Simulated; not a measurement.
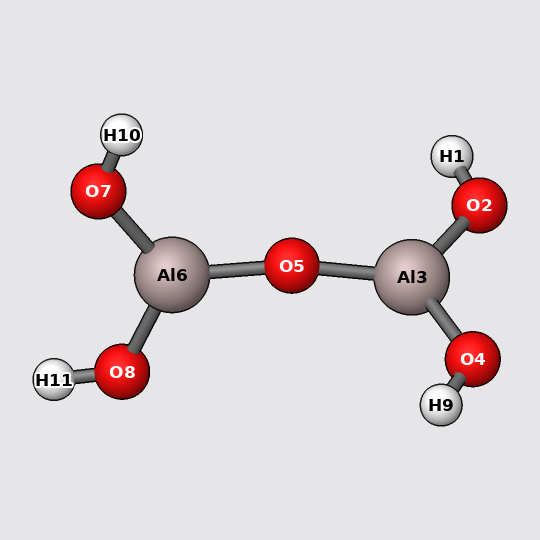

The questions are on Mulliken charges. Computed geometry: PBE0-D4/def2-TZVP optimisation. Method: RKS PBE0-D4/def2-TZVP.

Q: Which atom carries the highest charge (most positive or least negative)?

A: Al6 (0.61 e).

Q: And the lowest?

A: O8 (−0.56 e).

Give the Mulliken charges atom by atom.

| atom | value (e) |
| --- | --- |
| H1 | 0.32 |
| O2 | −0.55 |
| Al3 | 0.60 |
| O4 | −0.55 |
| O5 | −0.27 |
| Al6 | 0.61 |
| O7 | −0.55 |
| O8 | −0.56 |
| H9 | 0.32 |
| H10 | 0.32 |
| H11 | 0.32 |

Mulliken values depend strongly on the basis set and can even reverse the polarity of a bond.

The PBE0-D4/def2-TZVP vibrational analysis behind this (11 atoms in its input) needed 2.6 min of wall time on one NVIDIA H100 GPU, with 4 threads of AMD EPYC 7R13. The host and GPU were shared, and the program was a development build.
